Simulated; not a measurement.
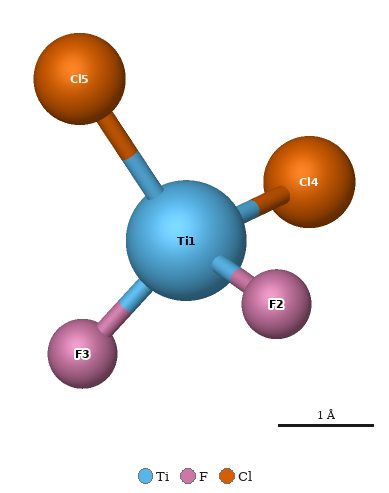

The input geometry (ball-and-stick view, seen at a tilt; atoms are numbered from 1 in the order of the input). Sticks mark near contacts. Bond lengths as drawn: Cl–Ti 2.18 Å and F–Ti 1.71 Å.

**Molecular dynamics, with input and output: TiCl2F2 (part 1 of 4)**

System: TiCl2F2.
Method: RHF/def2-SVP.

It belongs to a series of runs on one base structure; here: dynamics from the start. Figures and captions count atoms from 1; the log counts them from 0 in places.

### Output
```
Engine: dft, aarch64-unknown-linux-gnu
Functional definition: HF
  exchange = exact_x
  correlation = 0
1016 factors; integrals over basis functions are off by at most 1.3e-4 eV
mean field evaluation 1: about -53488.9605 eV, gradient 5.6e1 eV
mean field evaluation 2: about -53489.0513 eV, gradient 5.6e1 eV
mean field evaluation 4: about -53496.5486 eV, gradient 4.2e0 eV
mean field evaluation 8: about -53496.6168 eV, gradient 6.6e-1 eV
mean field -53496.61936872 eV, -1965.9645004895 hartree, gradient 5.7e-5 eV, S^2 0.000000; 0 other end points of the search recorded, 0 dependent functions left out
the calculation of the forces begins
reference -53496.61936872 eV, -1965.9645004895 hartree; 37, 37 occupied and 58, 58 virtual orbitals, 1016 factors
md step     0: t =     0.00 fs  T =   700.0 K  F+E_penalty+E_count = -53496.61936872 eV  E_kin = 0.271446 eV  conserved = -53496.34792272 eV  (42 SCF iters)
these checks for a lower state are left out or cut short: starts, cluster_reference, orbital_swaps, neighbouring_geometries, increment
1016 factors; integrals over basis functions are off by at most 1.3e-4 eV
mean field evaluation 16: about -53496.4404 eV, gradient 5.5e-3 eV
mean field -53496.61643444 eV, -1965.9643926566 hartree, gradient 1.4e-5 eV, S^2 0.000000; 0 other end points of the search recorded, 0 dependent functions left out
the calculation of the forces begins
reference -53496.61643444 eV, -1965.9643926566 hartree; 37, 37 occupied and 58, 58 virtual orbitals, 1016 factors
md step     1: t =     1.00 fs  T =   692.5 K  F+E_penalty+E_count = -53496.61643444 eV  E_kin = 0.268538 eV  conserved = -53496.34789625 eV  (44 SCF iters)
[... from here on the SCF iterations and repeated set-up lines of each step are left out, up to the last step ...]
md step     2: t =     2.00 fs  T =   669.5 K  F+E_penalty+E_count = -53496.60744498 eV  E_kin = 0.259603 eV  conserved = -53496.34784312 eV  (44 SCF iters)
md step     3: t =     3.00 fs  T =   632.9 K  F+E_penalty+E_count = -53496.59320167 eV  E_kin = 0.245435 eV  conserved = -53496.34777013 eV  (44 SCF iters)
md step     4: t =     4.00 fs  T =   585.8 K  F+E_penalty+E_count = -53496.57482773 eV  E_kin = 0.227154 eV  conserved = -53496.34768481 eV  (44 SCF iters)
md step     5: t =     5.00 fs  T =   531.4 K  F+E_penalty+E_count = -53496.55365356 eV  E_kin = 0.206085 eV  conserved = -53496.34759398 eV  (44 SCF iters)
md step     6: t =     6.00 fs  T =   473.6 K  F+E_penalty+E_count = -53496.53110760 eV  E_kin = 0.183651 eV  conserved = -53496.34750414 eV  (44 SCF iters)
md step     7: t =     7.00 fs  T =   415.9 K  F+E_penalty+E_count = -53496.50861539 eV  E_kin = 0.161273 eV  conserved = -53496.34741981 eV  (44 SCF iters)
md step     8: t =     8.00 fs  T =   361.8 K  F+E_penalty+E_count = -53496.48751560 eV  E_kin = 0.140286 eV  conserved = -53496.34734578 eV  (43 SCF iters)
md step     9: t =     9.00 fs  T =   314.3 K  F+E_penalty+E_count = -53496.46898572 eV  E_kin = 0.121863 eV  conserved = -53496.34728568 eV  (44 SCF iters)
md step    10: t =    10.00 fs  T =   275.8 K  F+E_penalty+E_count = -53496.45398305 eV  E_kin = 0.106957 eV  conserved = -53496.34724233 eV  (44 SCF iters)
md step    11: t =    11.00 fs  T =   248.2 K  F+E_penalty+E_count = -53496.44319797 eV  E_kin = 0.096255 eV  conserved = -53496.34721783 eV  (44 SCF iters)
md step    12: t =    12.00 fs  T =   232.5 K  F+E_penalty+E_count = -53496.43701993 eV  E_kin = 0.090148 eV  conserved = -53496.34721352 eV  (44 SCF iters)
md step    13: t =    13.00 fs  T =   228.8 K  F+E_penalty+E_count = -53496.43551662 eV  E_kin = 0.088705 eV  conserved = -53496.34722977 eV  (44 SCF iters)
md step    14: t =    14.00 fs  T =   236.4 K  F+E_penalty+E_count = -53496.43842825 eV  E_kin = 0.091669 eV  conserved = -53496.34726605 eV  (43 SCF iters)
md step    15: t =    15.00 fs  T =   253.9 K  F+E_penalty+E_count = -53496.44517831 eV  E_kin = 0.098471 eV  conserved = -53496.34732060 eV  (44 SCF iters)
md step    16: t =    16.00 fs  T =   279.2 K  F+E_penalty+E_count = -53496.45490316 eV  E_kin = 0.108256 eV  conserved = -53496.34738988 eV  (44 SCF iters)
md step    17: t =    17.00 fs  T =   309.3 K  F+E_penalty+E_count = -53496.46650523 eV  E_kin = 0.119934 eV  conserved = -53496.34747029 eV  (44 SCF iters)
md step    18: t =    18.00 fs  T =   341.1 K  F+E_penalty+E_count = -53496.47872453 eV  E_kin = 0.132256 eV  conserved = -53496.34755534 eV  (44 SCF iters)
md step    19: t =    19.00 fs  T =   371.1 K  F+E_penalty+E_count = -53496.49023764 eV  E_kin = 0.143906 eV  conserved = -53496.34763763 eV  (68 SCF iters)
md step    20: t =    20.00 fs  T =   396.2 K  F+E_penalty+E_count = -53496.49977514 eV  E_kin = 0.153624 eV  conserved = -53496.34770884 eV  (44 SCF iters)
md step    21: t =    21.00 fs  T =   413.5 K  F+E_penalty+E_count = -53496.50625329 eV  E_kin = 0.160330 eV  conserved = -53496.34776007 eV  (42 SCF iters)
md step    22: t =    22.00 fs  T =   421.0 K  F+E_penalty+E_count = -53496.50890943 eV  E_kin = 0.163264 eV  conserved = -53496.34778374 eV  (43 SCF iters)
md step    23: t =    23.00 fs  T =   418.0 K  F+E_penalty+E_count = -53496.50742134 eV  E_kin = 0.162103 eV  conserved = -53496.34777407 eV  (43 SCF iters)
md step    24: t =    24.00 fs  T =   405.0 K  F+E_penalty+E_count = -53496.50199121 eV  E_kin = 0.157042 eV  conserved = -53496.34772926 eV  (43 SCF iters)
md step    25: t =    25.00 fs  T =   383.8 K  F+E_penalty+E_count = -53496.49336850 eV  E_kin = 0.148820 eV  conserved = -53496.34765291 eV  (44 SCF iters)
md step    26: t =    26.00 fs  T =   357.6 K  F+E_penalty+E_count = -53496.48279080 eV  E_kin = 0.138660 eV  conserved = -53496.34755384 eV  (43 SCF iters)
md step    27: t =    27.00 fs  T =   330.4 K  F+E_penalty+E_count = -53496.47183716 eV  E_kin = 0.128123 eV  conserved = -53496.34744681 eV  (43 SCF iters)
md step    28: t =    28.00 fs  T =   306.6 K  F+E_penalty+E_count = -53496.46219932 eV  E_kin = 0.118883 eV  conserved = -53496.34734969 eV  (43 SCF iters)
md step    29: t =    29.00 fs  T =   290.0 K  F+E_penalty+E_count = -53496.45540596 eV  E_kin = 0.112455 eV  conserved = -53496.34727998 eV  (44 SCF iters)
md step    30: t =    30.00 fs  T =   283.5 K  F+E_penalty+E_count = -53496.45255094 eV  E_kin = 0.109926 eV  conserved = -53496.34725150 eV  (43 SCF iters)
md step    31: t =    31.00 fs  T =   288.2 K  F+E_penalty+E_count = -53496.45408226 eV  E_kin = 0.111749 eV  conserved = -53496.34727025 eV  (43 SCF iters)
md step    32: t =    32.00 fs  T =   303.4 K  F+E_penalty+E_count = -53496.45970469 eV  E_kin = 0.117645 eV  conserved = -53496.34733375 eV  (43 SCF iters)
md step    33: t =    33.00 fs  T =   326.6 K  F+E_penalty+E_count = -53496.46841770 eV  E_kin = 0.126633 eV  conserved = -53496.34743105 eV  (43 SCF iters)
md step    34: t =    34.00 fs  T =   353.8 K  F+E_penalty+E_count = -53496.47868230 eV  E_kin = 0.137202 eV  conserved = -53496.34754534 eV  (43 SCF iters)
md step    35: t =    35.00 fs  T =   380.5 K  F+E_penalty+E_count = -53496.48867767 eV  E_kin = 0.147552 eV  conserved = -53496.34765791 eV  (43 SCF iters)
md step    36: t =    36.00 fs  T =   402.0 K  F+E_penalty+E_count = -53496.49659000 eV  E_kin = 0.155883 eV  conserved = -53496.34775178 eV  (43 SCF iters)
md step    37: t =    37.00 fs  T =   414.3 K  F+E_penalty+E_count = -53496.50087688 eV  E_kin = 0.160658 eV  conserved = -53496.34781457 eV  (43 SCF iters)
md step    38: t =    38.00 fs  T =   414.7 K  F+E_penalty+E_count = -53496.50046423 eV  E_kin = 0.160794 eV  conserved = -53496.34784012 eV  (44 SCF iters)
md step    39: t =    39.00 fs  T =   401.7 K  F+E_penalty+E_count = -53496.49485299 eV  E_kin = 0.155776 eV  conserved = -53496.34782790 eV  (43 SCF iters)
md step    40: t =    40.00 fs  T =   375.7 K  F+E_penalty+E_count = -53496.48413753 eV  E_kin = 0.145674 eV  conserved = -53496.34778199 eV  (44 SCF iters)
md step    41: t =    41.00 fs  T =   338.1 K  F+E_penalty+E_count = -53496.46894990 eV  E_kin = 0.131096 eV  conserved = -53496.34770910 eV  (43 SCF iters)
md step    42: t =    42.00 fs  T =   291.6 K  F+E_penalty+E_count = -53496.45035590 eV  E_kin = 0.113080 eV  conserved = -53496.34761845 eV  (44 SCF iters)
md step    43: t =    43.00 fs  T =   239.7 K  F+E_penalty+E_count = -53496.42972116 eV  E_kin = 0.092970 eV  conserved = -53496.34751877 eV  (43 SCF iters)
md step    44: t =    44.00 fs  T =   186.4 K  F+E_penalty+E_count = -53496.40857307 eV  E_kin = 0.072275 eV  conserved = -53496.34741841 eV  (44 SCF iters)
md step    45: t =    45.00 fs  T =   135.5 K  F+E_penalty+E_count = -53496.38846877 eV  E_kin = 0.052541 eV  conserved = -53496.34732489 eV  (44 SCF iters)
md step    46: t =    46.00 fs  T =    90.9 K  F+E_penalty+E_count = -53496.37087738 eV  E_kin = 0.035234 eV  conserved = -53496.34724357 eV  (44 SCF iters)
md step    47: t =    47.00 fs  T =    55.8 K  F+E_penalty+E_count = -53496.35708442 eV  E_kin = 0.021641 eV  conserved = -53496.34717940 eV  (44 SCF iters)
md step    48: t =    48.00 fs  T =    33.0 K  F+E_penalty+E_count = -53496.34811370 eV  E_kin = 0.012801 eV  conserved = -53496.34713566 eV  (44 SCF iters)
md step    49: t =    49.00 fs  T =    24.3 K  F+E_penalty+E_count = -53496.34467148 eV  E_kin = 0.009438 eV  conserved = -53496.34711445 eV  (44 SCF iters)
md step    50: t =    50.00 fs  T =    30.8 K  F+E_penalty+E_count = -53496.34710983 eV  E_kin = 0.011932 eV  conserved = -53496.34711674 eV  (44 SCF iters)
md step    51: t =    51.00 fs  T =    52.3 K  F+E_penalty+E_count = -53496.35540860 eV  E_kin = 0.020297 eV  conserved = -53496.34714225 eV  (69 SCF iters)
md step    52: t =    52.00 fs  T =    88.1 K  F+E_penalty+E_count = -53496.36917623 eV  E_kin = 0.034177 eV  conserved = -53496.34718985 eV  (44 SCF iters)
md step    53: t =    53.00 fs  T =   136.3 K  F+E_penalty+E_count = -53496.38766764 eV  E_kin = 0.052866 eV  conserved = -53496.34725716 eV  (44 SCF iters)
md step    54: t =    54.00 fs  T =   194.3 K  F+E_penalty+E_count = -53496.40982051 eV  E_kin = 0.075337 eV  conserved = -53496.34734082 eV  (44 SCF iters)
md step    55: t =    55.00 fs  T =   258.6 K  F+E_penalty+E_count = -53496.43430922 eV  E_kin = 0.100297 eV  conserved = -53496.34743635 eV  (44 SCF iters)
md step    56: t =    56.00 fs  T =   325.6 K  F+E_penalty+E_count = -53496.45961649 eV  E_kin = 0.126250 eV  conserved = -53496.34753778 eV  (44 SCF iters)
md step    57: t =    57.00 fs  T =   390.9 K  F+E_penalty+E_count = -53496.48412522 eV  E_kin = 0.151594 eV  conserved = -53496.34763904 eV  (44 SCF iters)
md step    58: t =    58.00 fs  T =   450.6 K  F+E_penalty+E_count = -53496.50622455 eV  E_kin = 0.174719 eV  conserved = -53496.34773212 eV  (43 SCF iters)
md step    59: t =    59.00 fs  T =   500.6 K  F+E_penalty+E_count = -53496.52443430 eV  E_kin = 0.194136 eV  conserved = -53496.34780868 eV  (43 SCF iters)
md step    60: t =    60.00 fs  T =   538.0 K  F+E_penalty+E_count = -53496.53753815 eV  E_kin = 0.208608 eV  conserved = -53496.34786048 eV  (42 SCF iters)
md step    61: t =    61.00 fs  T =   560.3 K  F+E_penalty+E_count = -53496.54471580 eV  E_kin = 0.217286 eV  conserved = -53496.34787944 eV  (42 SCF iters)
md step    62: t =    62.00 fs  T =   566.9 K  F+E_penalty+E_count = -53496.54566238 eV  E_kin = 0.219827 eV  conserved = -53496.34786075 eV  (43 SCF iters)
md step    63: t =    63.00 fs  T =   558.3 K  F+E_penalty+E_count = -53496.54066750 eV  E_kin = 0.216478 eV  conserved = -53496.34780266 eV  (43 SCF iters)
md step    64: t =    64.00 fs  T =   536.7 K  F+E_penalty+E_count = -53496.53063695 eV  E_kin = 0.208103 eV  conserved = -53496.34770940 eV  (43 SCF iters)
md step    65: t =    65.00 fs  T =   505.7 K  F+E_penalty+E_count = -53496.51702967 eV  E_kin = 0.196119 eV  conserved = -53496.34759052 eV  (44 SCF iters)
md step    66: t =    66.00 fs  T =   470.2 K  F+E_penalty+E_count = -53496.50170431 eV  E_kin = 0.182348 eV  conserved = -53496.34746119 eV  (43 SCF iters)
md step    67: t =    67.00 fs  T =   435.3 K  F+E_penalty+E_count = -53496.48668070 eV  E_kin = 0.168785 eV  conserved = -53496.34734038 eV  (43 SCF iters)
md step    68: t =    68.00 fs  T =   405.7 K  F+E_penalty+E_count = -53496.47384771 eV  E_kin = 0.157309 eV  conserved = -53496.34724672 eV  (43 SCF iters)
md step    69: t =    69.00 fs  T =   385.3 K  F+E_penalty+E_count = -53496.46467261 eV  E_kin = 0.149392 eV  conserved = -53496.34719521 eV  (43 SCF iters)
md step    70: t =    70.00 fs  T =   376.2 K  F+E_penalty+E_count = -53496.45997080 eV  E_kin = 0.145874 eV  conserved = -53496.34719267 eV  (43 SCF iters)
md step    71: t =    71.00 fs  T =   378.7 K  F+E_penalty+E_count = -53496.45979375 eV  E_kin = 0.146842 eV  conserved = -53496.34723663 eV  (43 SCF iters)
md step    72: t =    72.00 fs  T =   391.1 K  F+E_penalty+E_count = -53496.46346010 eV  E_kin = 0.151662 eV  conserved = -53496.34731571 eV  (43 SCF iters)
md step    73: t =    73.00 fs  T =   410.4 K  F+E_penalty+E_count = -53496.46972295 eV  E_kin = 0.159131 eV  conserved = -53496.34741269 eV  (44 SCF iters)
md step    74: t =    74.00 fs  T =   432.5 K  F+E_penalty+E_count = -53496.47703018 eV  E_kin = 0.167733 eV  conserved = -53496.34750858 eV  (43 SCF iters)
md step    75: t =    75.00 fs  T =   453.7 K  F+E_penalty+E_count = -53496.48381614 eV  E_kin = 0.175923 eV  conserved = -53496.34758662 eV  (44 SCF iters)
md step    76: t =    76.00 fs  T =   470.3 K  F+E_penalty+E_count = -53496.48876263 eV  E_kin = 0.182386 eV  conserved = -53496.34763555 eV  (43 SCF iters)
md step    77: t =    77.00 fs  T =   480.2 K  F+E_penalty+E_count = -53496.49098227 eV  E_kin = 0.186220 eV  conserved = -53496.34765046 eV  (43 SCF iters)
md step    78: t =    78.00 fs  T =   482.3 K  F+E_penalty+E_count = -53496.49010460 eV  E_kin = 0.187030 eV  conserved = -53496.34763272 eV  (44 SCF iters)
md step    79: t =    79.00 fs  T =   476.9 K  F+E_penalty+E_count = -53496.48626803 eV  E_kin = 0.184921 eV  conserved = -53496.34758840 eV  (44 SCF iters)
md step    80: t =    80.00 fs  T =   465.3 K  F+E_penalty+E_count = -53496.48003820 eV  E_kin = 0.180426 eV  conserved = -53496.34752583 eV  (44 SCF iters)
md step    81: t =    81.00 fs  T =   449.7 K  F+E_penalty+E_count = -53496.47228382 eV  E_kin = 0.174386 eV  conserved = -53496.34745461 eV  (44 SCF iters)
md step    82: t =    82.00 fs  T =   432.8 K  F+E_penalty+E_count = -53496.46403487 eV  E_kin = 0.167813 eV  conserved = -53496.34738308 eV  (44 SCF iters)
md step    83: t =    83.00 fs  T =   417.1 K  F+E_penalty+E_count = -53496.45635002 eV  E_kin = 0.161756 eV  conserved = -53496.34731839 eV  (69 SCF iters)
md step    84: t =    84.00 fs  T =   405.4 K  F+E_penalty+E_count = -53496.45020440 eV  E_kin = 0.157196 eV  conserved = -53496.34726584 eV  (44 SCF iters)
md step    85: t =    85.00 fs  T =   399.6 K  F+E_penalty+E_count = -53496.44640557 eV  E_kin = 0.154955 eV  conserved = -53496.34722788 eV  (44 SCF iters)
md step    86: t =    86.00 fs  T =   401.4 K  F+E_penalty+E_count = -53496.44554142 eV  E_kin = 0.155644 eV  conserved = -53496.34720610 eV  (44 SCF iters)
md step    87: t =    87.00 fs  T =   411.7 K  F+E_penalty+E_count = -53496.44795173 eV  E_kin = 0.159634 eV  conserved = -53496.34720052 eV  (44 SCF iters)
md step    88: t =    88.00 fs  T =   430.8 K  F+E_penalty+E_count = -53496.45372193 eV  E_kin = 0.167046 eV  conserved = -53496.34721031 eV  (45 SCF iters)
md step    89: t =    89.00 fs  T =   458.4 K  F+E_penalty+E_count = -53496.46269138 eV  E_kin = 0.177754 eV  conserved = -53496.34723389 eV  (44 SCF iters)
md step    90: t =    90.00 fs  T =   493.6 K  F+E_penalty+E_count = -53496.47447186 eV  E_kin = 0.191405 eV  conserved = -53496.34726967 eV  (44 SCF iters)
md step    91: t =    91.00 fs  T =   534.9 K  F+E_penalty+E_count = -53496.48847059 eV  E_kin = 0.207436 eV  conserved = -53496.34731589 eV  (44 SCF iters)
md step    92: t =    92.00 fs  T =   580.5 K  F+E_penalty+E_count = -53496.50391675 eV  E_kin = 0.225099 eV  conserved = -53496.34737105 eV  (44 SCF iters)
md step    93: t =    93.00 fs  T =   627.9 K  F+E_penalty+E_count = -53496.51988858 eV  E_kin = 0.243487 eV  conserved = -53496.34743289 eV  (45 SCF iters)
md step    94: t =    94.00 fs  T =   674.5 K  F+E_penalty+E_count = -53496.53534548 eV  E_kin = 0.261561 eV  conserved = -53496.34749949 eV  (44 SCF iters)
md step    95: t =    95.00 fs  T =   717.4 K  F+E_penalty+E_count = -53496.54916306 eV  E_kin = 0.278190 eV  conserved = -53496.34756787 eV  (44 SCF iters)
md step    96: t =    96.00 fs  T =   753.5 K  F+E_penalty+E_count = -53496.56018013 eV  E_kin = 0.292190 eV  conserved = -53496.34763545 eV  (45 SCF iters)
md step    97: t =    97.00 fs  T =   779.8 K  F+E_penalty+E_count = -53496.56725452 eV  E_kin = 0.302387 eV  conserved = -53496.34769702 eV  (44 SCF iters)
md step    98: t =    98.00 fs  T =   793.5 K  F+E_penalty+E_count = -53496.56934093 eV  E_kin = 0.307693 eV  conserved = -53496.34774729 eV  (44 SCF iters)
md step    99: t =    99.00 fs  T =   792.2 K  F+E_penalty+E_count = -53496.56558291 eV  E_kin = 0.307198 eV  conserved = -53496.34777934 eV  (43 SCF iters)
md step   100: t =   100.00 fs  T =   774.4 K  F+E_penalty+E_count = -53496.55542221 eV  E_kin = 0.300287 eV  conserved = -53496.34778555 eV  (43 SCF iters)
md step   101: t =   101.00 fs  T =   739.5 K  F+E_penalty+E_count = -53496.53871559 eV  E_kin = 0.286754 eV  conserved = -53496.34775994 eV  (43 SCF iters)
```

Time and hardware: the run behind this (5 atoms in its input) took 5.2 min (wall time) on one thread of Arm Neoverse V2, with a peak memory of 0.2 GiB. Command: `dft run input.yaml --threads 1 --pin off --max-ram 2048MiB --backend cpu --events-out ev --progress --plain --runs-dir out`. The host was shared, so the time is rough. The program was a development build.
